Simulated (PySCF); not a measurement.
# C₈H₁₆F₄O₂Ti (SMILES [F][Ti]([F])([F])([F])(<-[O]1CCCC1)<-[O]1CCCC1): what the fields show

```xyz
31

Ti   -1.4853    0.0119   -1.2636
O    -1.1643    0.0300    0.9206
C    -0.8188   -1.1215    1.6985
C    -1.0094   -0.6791    3.1373
C    -2.1793    0.2912    3.0110
C    -1.8615    1.0058    1.7102
H     0.2099   -1.4106    1.4426
H    -1.4856   -1.9517    1.4199
H    -1.2077   -1.5238    3.8120
H    -0.1125   -0.1543    3.5045
H    -3.1264   -0.2635    2.9171
H    -2.2742    0.9836    3.8593
H    -2.7481    1.3297    1.1495
H    -1.1990    1.8742    1.8546
F    -1.4891   -0.0118   -3.0132
O     0.7113    0.0117   -1.3578
C     1.5470    1.1462   -1.1112
C     2.9486    0.6547   -1.4211
C     2.6903   -0.3307   -2.5568
C     1.3946   -0.9928   -2.1211
H     1.3926    1.4634   -0.0712
H     1.2342    1.9709   -1.7706
H     3.6287    1.4733   -1.6958
H     3.3783    0.1347   -0.5495
H     2.5426    0.2107   -3.5047
H     3.5026   -1.0560   -2.7049
H     0.7435   -1.2918   -2.9537
H     1.5594   -1.8682   -1.4735
F    -3.2036    0.0271   -0.9185
F    -1.1539    1.7495   -0.9724
F    -1.1264   -1.7233   -0.9841
```

Geometry: PBE0-D3(BJ)/def2-SVP.

These are results of CAM-B3LYP/def2-SVPD, SCF density, gas phase (PySCF), not measurements.

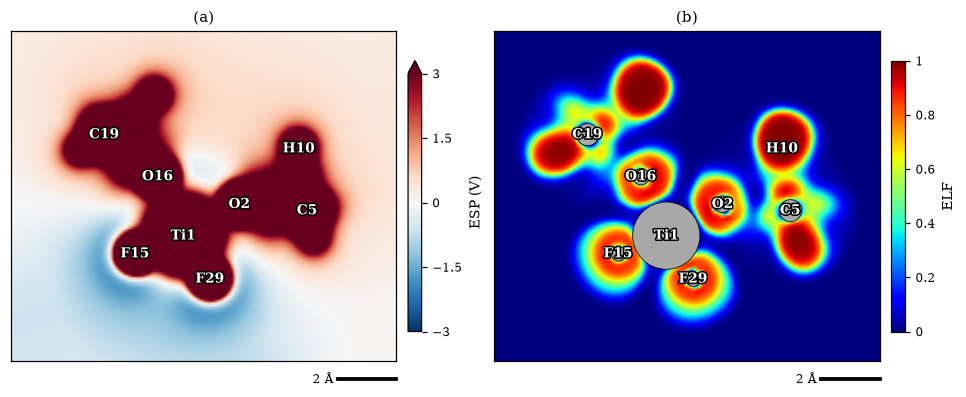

Figure 1. (a) electrostatic potential; (b) ELF on the plane of atoms O2, Ti1 and F15. Grey discs cover the atomic cores in the ELF map.

Describe what can be read from this map.

- The section cuts through Ti, O, C, H and F sites.
- Ti–F (1.75 Å): the ELF peaks at about 0.85 in the valence shell of F, 0.5 Å from its nucleus, and drops to about 0.20 between the two atoms.
- Ti–O (2.20 Å): the ELF peaks at about 0.90 in the valence shell of O, 0.6 Å from its nucleus, and is about 0.10 at the midpoint.
- In this plane, outside the dense part of the molecule, the potential is most negative (−1.7 V) near F15.

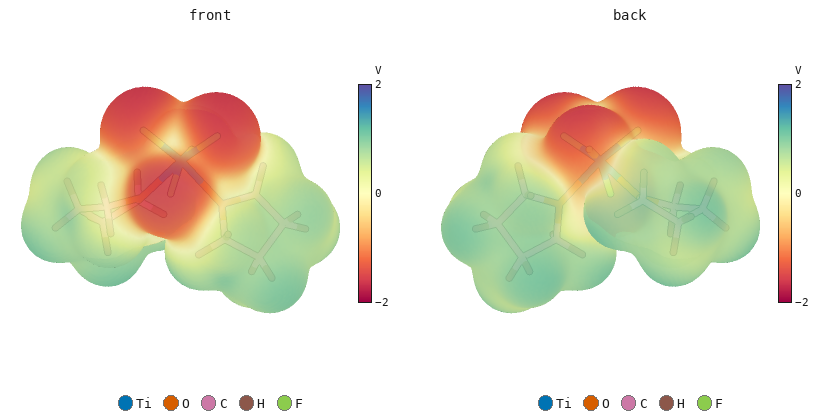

Figure 2. The electrostatic potential painted on the density surface at 0.002 e/bohr³, seen from the front and from behind; the colour scale runs from red (negative) to blue (positive).

Which sites attract a positive test charge, and which a negative one?

A positive charge is drawn to the negative regions and a negative charge to the positive ones. The most negative region (about −1.6 V) lies over F15, F29, F30 and F31, the most positive (about +1.0 V) over the H atoms.

How polar is the molecule by this calculation?

Its dipole moment is 6.79 D.

The TDDFT CAM-B3LYP/def2-SVPD run behind this (31 atoms in its input) needed 7.2 min (wall time) on 2 threads of Intel Xeon Platinum 8488C, with a peak memory of 4.6 GiB. The host was shared with other jobs.
